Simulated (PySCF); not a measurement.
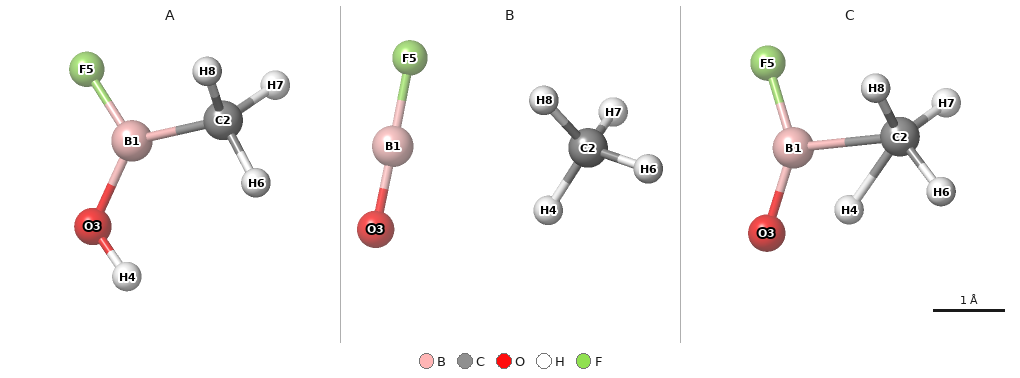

Three geometries of CH₄BFO: a saddle point and the two minima that it joins, in shuffled order. The picture is a ball-and-stick view, seen at a tilt. Sticks join atoms that are closer than about 1.2 times the sum of their covalent radii (a little more with hydrogen).

Stationary points at PBE0-D4/def2-TZVP, single-point energies with CCSD(T)/CBS, wB97M-V, PBE-D4 (def2-TZVPP where no basis is named; PySCF 2.14.0). The energies are electronic, without zero-point or thermal terms, and both ends are the minima reached downhill from the saddle, with any fragments still in contact. CCSD(T)/CBS stands for a frozen-core estimate: MP2 correlation extrapolated from def2-TZVPP and def2-QZVPP, CCSD(T) minus MP2 from the smaller set.

Identify the saddle point and describe the reaction.

Answer. Frame C is the saddle point. Counted by bonded pieces, A holds CH₄BFO and B holds BOF + CH₄. From A over the saddle to B, a bond forms: C2–H4 (2.68 → 1.31 → 1.09 Å). Bonds break: B1–C2 (1.57 → 1.82 → 3.34 Å), O3–H4 (0.96 → 1.42 → 2.92 Å). The saddle has one imaginary mode, 1323i cm⁻¹. With CCSD(T)/CBS the barrier is 67.8 kcal/mol from A and 41.0 kcal/mol from B, and B lies 26.8 kcal/mol above A.

```
      level  barrier from A (kcal/mol)  barrier from B (kcal/mol)  B less A (kcal/mol)
CCSD(T)/CBS                       67.8                       41.0                 26.8
    wB97M-V                       66.9                       39.3                 27.6
     PBE-D4                       58.5                       32.8                 25.7
```

Against CCSD(T)/CBS, wB97M-V comes closest on the barrier from A (−0.9 kcal/mol) and PBE-D4 misses most (−9.3 kcal/mol).

Wall times with 8 atoms in the input, where recorded: PBE-D4/def2-TZVPP (3 runs), 9.2 to 11 s each; wB97M-V/def2-TZVPP (3 runs), 1.9 to 2 min each; PBE0-D4/def2-TZVP vibrational analysis (3 runs), 2.5 to 2.6 min each. They ran on 4 threads of Arm Neoverse V2. Each time covers all that its run computed. The hosts were shared with other jobs.
